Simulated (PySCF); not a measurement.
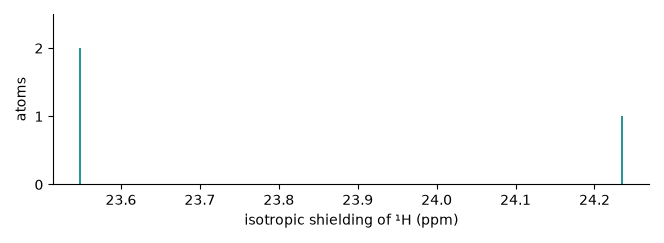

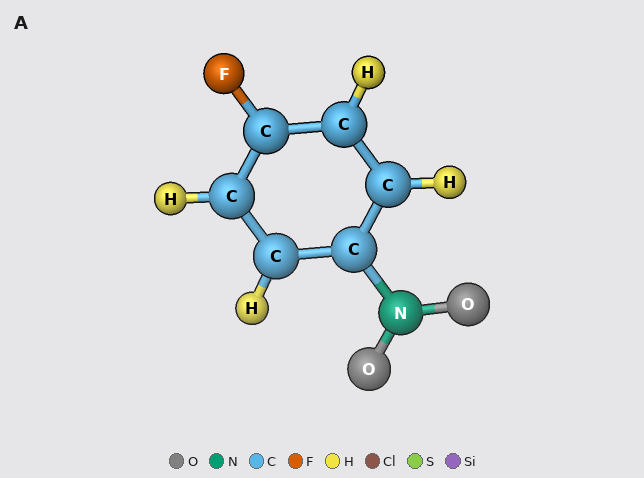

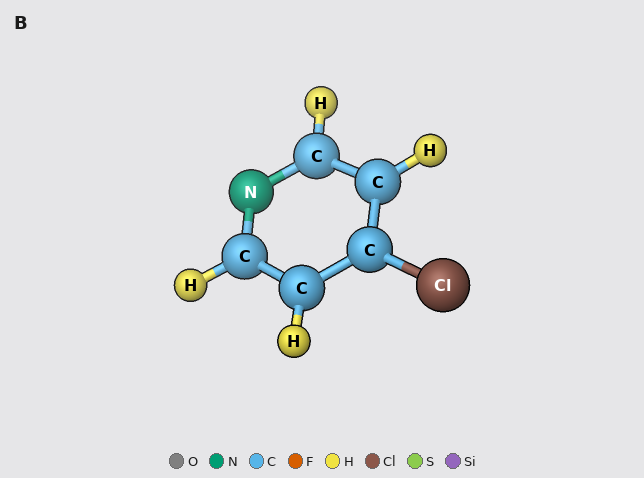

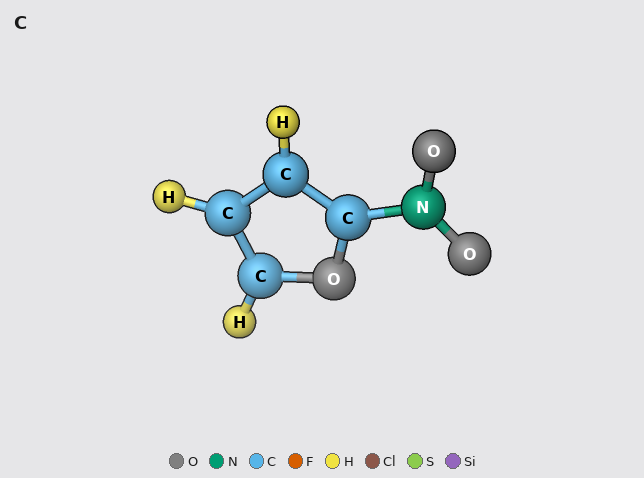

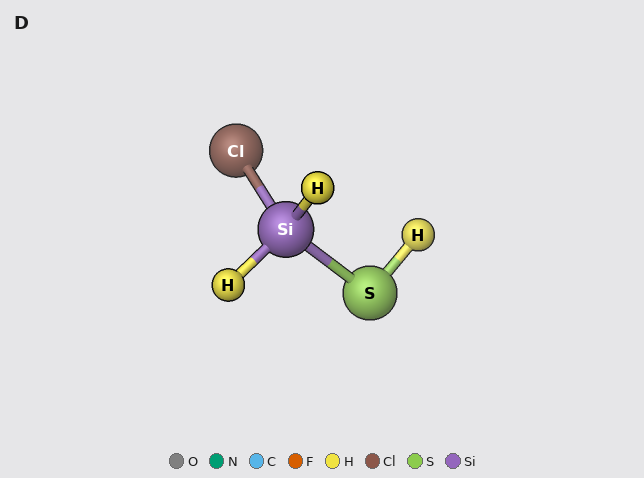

The sticks are computed shieldings of one of the molecules, for one fixed geometry (PBE0-D3(BJ)/def2-SVP) without averaging over rotations. Low shielding means a high chemical shift. Method: GIAO PBE0/pcSseg-1 NMR shielding, non-relativistic, IEF-PCM chloroform (PySCF 2.14.0).

Match the spectrum to a structure.

Answer. C, `O=[N+]([O-])c1ccco1`. Its 3 H atoms give lines at 23.55 (2 atoms), 24.24 ppm.

Cost: 4 timed runs behind this (PBE0/pcSseg-1 NMR shielding; inputs of 6 to 14 atoms) took 2.5 to 25 s of wall time each, on one thread of Arm Neoverse V1 or Arm Neoverse V2 (where recorded). Some hosts were shared, so the times are rough.
